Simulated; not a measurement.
**Run report: Ir, single-point calculation**

Ir (1 atom in the cell), computed with DFT, LDA, PAW with the program's default frozen-core files, scalar-relativistic, no spin polarisation.

Its volume is 0.88 times that of the source entry. It belongs to a series of runs on one base structure; here: volume scaled by 0.884, to set the pressure.

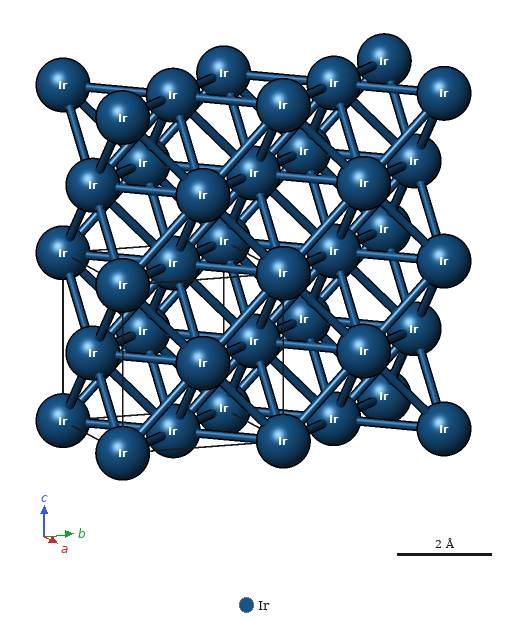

*The input geometry (ball-and-stick view of the cell 4 times as large as that of the calculation, set on its symmetry axes, repeated 1 × 2 × 2, seen slightly off an axis). An atom can appear more than once, as a periodic image.*

Near neighbours in the periodic cell (some may lie outside the picture): Ir has 12 Ir at 2.59 Å.

## Results in brief

```csv
quantity,value
outcome,converged
space group (tolerance 0.01 Å),Fm-3m (225)
electrons treated,17
free energy,−11663.1044 eV
Fermi energy,30.545 eV
pressure,67.74 GPa
largest force (length of the vector),under 0.001 eV/Å
hardware,"1 thread of Intel Xeon (Granite Rapids), 32 GiB of memory available, shared host"
wall time,0.96 s
peak memory,0.32 GiB
```

Spin–orbit coupling is left out, which matters for Ir. The cell is under a pressure of 68 GPa at this level, so it is not at its equilibrium volume.

## Input file
```yaml
crystal:
  lattice:
    - [0.0, 1.8289665374, 1.8289665374]
    - [1.8289665374, 0.0, 1.8289665374]
    - [1.8289665374, 1.8289665374, 0.0]
  atoms:
    - { symbol: Ir, position: [0.0, 0.0, 0.0] }
kpoints:
  mp_grid: { grid: [18, 18, 18] }
scf:
  occupations: { method: fermi_dirac, width: 0.08 }
hamiltonian:
  xc: lda
  pseudopotentials: { kind: paw }
output:
  forces: true
  stress: true
  eigenvalues: true
```

Launch command:
```bash
dft run input.yaml --threads 1 --pin off --max-ram 3584MiB --backend cpu --events-out ev --progress --plain --runs-dir out
```

## The program's output
```
Engine: dft, x86_64-unknown-linux-gnu
Pseudopotentials: kind: paw
Pseudopotential: Ir, paw, valence charge 17, recommended cutoff 420 eV (normal), Ir.paw
Functional definition: SPW92
  exchange = slater_x
  correlation = pw_c
Crystal: 1 atoms, lattice volume = 12.236 Å³
Basis set: ecut = 420 eV, 259 PW (Γ)
Bands: 13, of which v1, the nominal top of the filled ones, is band 9 counted from 1 (8 counted from 0)
Symmetry: 48 space group operations
Space group: Fm-3m (ITA 225), of the structure as read, at distance tolerance 2.3e-5 Å
k-points: 195 of 5832
Non-local potential: Ir, projectors of the file, l = 0: 3, l = 1: 2, l = 2: 2, l = 3: 1
PAW form: soft (Blöchl's): semilocal exchange-correlation on the pseudo side does not see the compensation charge
PAW frozen core: Ir, regenerated for the run's functional, and the local potential with it (the file was generated under x = pbe(κ = 0.804, μ = 0.2195149727645171), c = pbe(β = 0.06672455060314922))
PAW one-centre angular grid: Ir, 590 points (default); XC on 64 Gauss nodes
Initial density: superposition of atomic densities (neutral atoms: chi_scale 0, normalization atom), corrected by the library's trained network
Initial wavefunctions: pseudopotential atomic-orbital guess
Functional: x = slater, c = lda
SCF iter   1: F=—  HF=-11663.104817 eV  |F-HF|=—  |Δ(HF+E_count)|=         —  Δρ=7.88e-3  dr2=2.01e-3  ethr=1.77e-3  ⟨swp⟩=5.1  Hψ=13110  notcnv=0
preconditioner: auto → none  [metal: Δε(μ)=0.040 eV  Ē_g=16.103 eV  σ=0.080 eV  W_gap=0.12  n_scr=0 (ndim 8)  ℏωp=31.8 eV  f_vac=0.000  D(μ)=0.75/eV (n_scr^D=8)]
SCF iter   2: F=—  HF=-11663.104411 eV  |F-HF|=—  |Δ(HF+E_count)|=   4.06e-4  Δρ=3.72e-3  dr2=3.60e-4  ethr=1.18e-5  ⟨swp⟩=1.6  Hψ=4360  notcnv=0
SCF iter   3: F=—  HF=-11663.104452 eV  |F-HF|=—  |Δ(HF+E_count)|=   4.09e-5  Δρ=5.58e-4  dr2=2.31e-5  ethr=2.12e-6  ⟨swp⟩=2.0  Hψ=3420  notcnv=0
SCF iter   4: F=—  HF=-11663.104443 eV  |F-HF|=—  |Δ(HF+E_count)|=   8.95e-6  Δρ=1.18e-4  dr2=4.00e-7  ethr=1.36e-7  ⟨swp⟩=2.4  Hψ=3713  notcnv=0
iter 5 did not close the SCF: its close was put off for the readings that it lacked (scf_convergence_deferred on its scf_iter line)
SCF iter   5: F=-11663.104443 eV  HF=-11663.104443 eV  |F-HF|=4.07e-9  |Δ(HF+E_count)|=   1.38e-7  Δρ=1.18e-5  dr2=8.19e-9  ethr=2.35e-9  ⟨swp⟩=2.1  Hψ=3570  notcnv=0
SCF iter   6: F=-11663.104443 eV  HF=-11663.104443 eV  |F-HF|=3.04e-10  |Δ(HF+E_count)|=   1.43e-9  Δρ=2.55e-6  dr2=4.75e-10  ethr=4.81e-11  ⟨swp⟩=1.7  Hψ=7489  notcnv=0
SCF 1 converged in 6 iterations: F = -11663.104443 eV  dr2 = 4.75e-10
  greatest PAW one-centre occupation: 1.000 electrons in one spin orbital (limit 2), on the Ir atom at site 0 (counted from 0), in its partial waves of l = 0
```

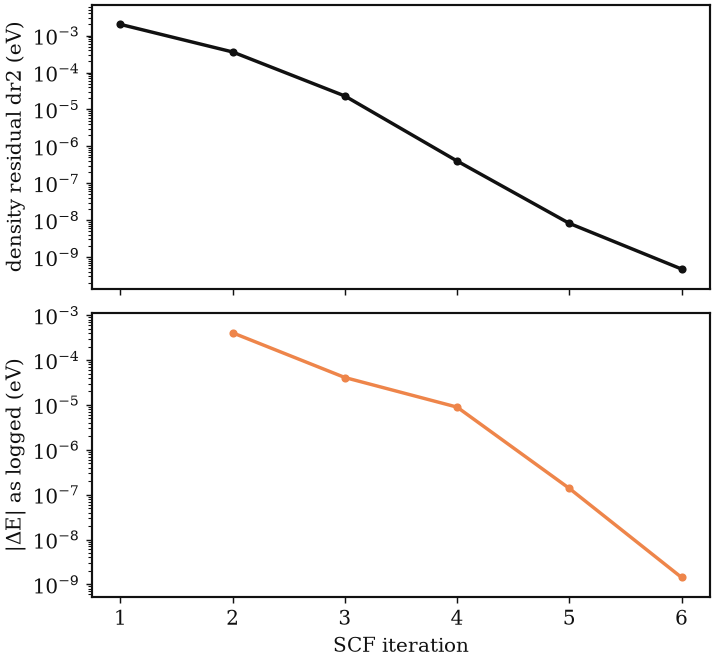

*Convergence of the self-consistent field: density residual dr2 and size of the energy change against the SCF iteration.*

The residual falls at every step.

```
SCF converged after 6 iterations
Free energy (F): -11663.104443 eV
Harris-Foulkes:  -11663.104443 eV  (|F-HF|=3.04e-10)
Internal energy: -11663.088911 eV  (E = F + TS)
E sigma→0 (E₀):  -11663.096677 eV
Entropy (-TS):   -0.015533 eV (-15.533 meV/atom)
Fermi energy:    30.544678 eV
--- Per-component energies (eV) ---
  E_band       = -15.251666
  E_kinetic    = 631.953675
  E_local      = -904.079449  (includes V_loc(G=0)·N_el)
  E_nonlocal   = 80.621283
  E_hartree    = 359.823488
  E_xc         = -269.591722
  E_vxc        = -304.008403  (∫ρ·V_xc dr)
  E_paw        = -8954.212353  (= ΣΔE_a)
  E_vpaw       = -239.386449  (= ΣTr[D̂ρ^β])
  E_aug_tail   = 0.000059  (compensation charges beyond the density's cutoff)
  E_ewald      = -2608.015492
  E_core_change = 0.411602  (= ΣΔE_core)
  E_smearing   = -0.015533  (= −TS)
  E_closure    = 0.000000  (closes the sum)
  Σ components = -11663.104443   (vs F -11663.104443, Δ=0.00e0)
--- Forces (eV/Å), atoms counted from 1 ---
  atom   1  Ir     0.00000000    -0.00000000    -0.00000000
  max |Σ_I F_I| component: 5.59e-31 eV/Å
--- Stress (GPa, compression-positive) ---
       67.742622       0.000000      -0.000000
        0.000000      67.742622      -0.000000
        0.000000       0.000000      67.742622
  P = ⅓ Tr σ = 67.7426 GPa (677.426 kbar)
--- Band table (eV; the first three rows and the last of 195) ---
  k-point 0: bands = ["-62.9129", "-19.1326", "-19.1326", "-19.1326", "17.7600", "25.6410", "25.6410", "25.6410", "29.0500", "29.0500", "43.6127", "49.9174", "49.9174"]
  k-point 1: bands = ["-62.9090", "-19.1748", "-19.1381", "-19.1381", "17.9235", "25.5457", "25.7143", "25.7143", "28.9949", "28.9949", "43.9098", "49.2392", "50.1999"]
  k-point 2: bands = ["-62.8978", "-19.2953", "-19.1540", "-19.1540", "18.3926", "25.3061", "25.9066", "25.9066", "28.8726", "28.8726", "44.7218", "47.8838", "51.0236"]
  k-point 194: bands = ["-62.7401", "-20.0655", "-19.9344", "-19.6307", "22.6591", "23.8934", "25.2134", "28.3130", "32.4617", "39.9769", "40.0055", "41.2304", "45.5801"]
```
